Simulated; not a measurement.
# alpha-Al₂Se₃ ferroelectric layer monolayer: electron bands

Alpha-Al₂Se₃ ferroelectric layer monolayer, a = 3.742 Å in the plane. These bands were calculated with the PBE functional (a plane-wave cutoff of 420 eV and 12 × 12 × 1 k-points). Zero is the top of the valence band.

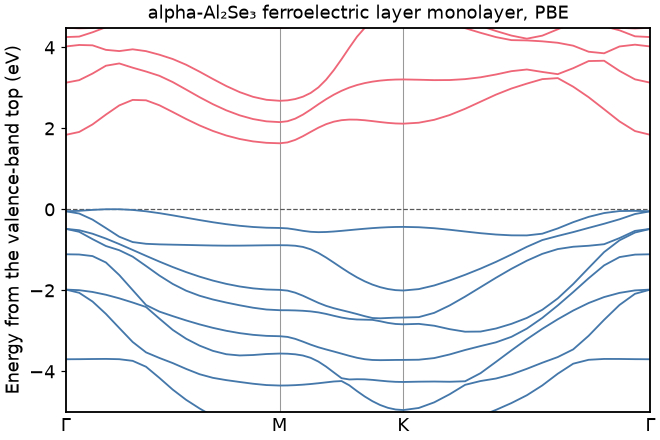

Along this path the valence-band top lies between Γ and M (about 25 % of the way from Γ) and the conduction-band bottom at M. That makes an indirect gap of 1.63 eV. Vertical transitions start at 1.89 eV, at Γ. PBE as a rule gives too small a gap, so the measured one is probably larger. Spin–orbit coupling isn't included.

| point | highest filled (eV) | lowest empty (eV) | difference (eV) |
| --- | --- | --- | --- |
| Γ | −0.05 | 1.84 | 1.89 |
| M | −0.46 | 1.63 | 2.09 |
| K | −0.44 | 2.11 | 2.55 |

Run time: 16 s on 4 threads of Intel Xeon Platinum 8488C (Sapphire Rapids), shared host (SCF, bands and DOS, PBE-D3(BJ), Al2Se3, 5 atoms, k-mesh 12×12×1, cutoff 420 eV).
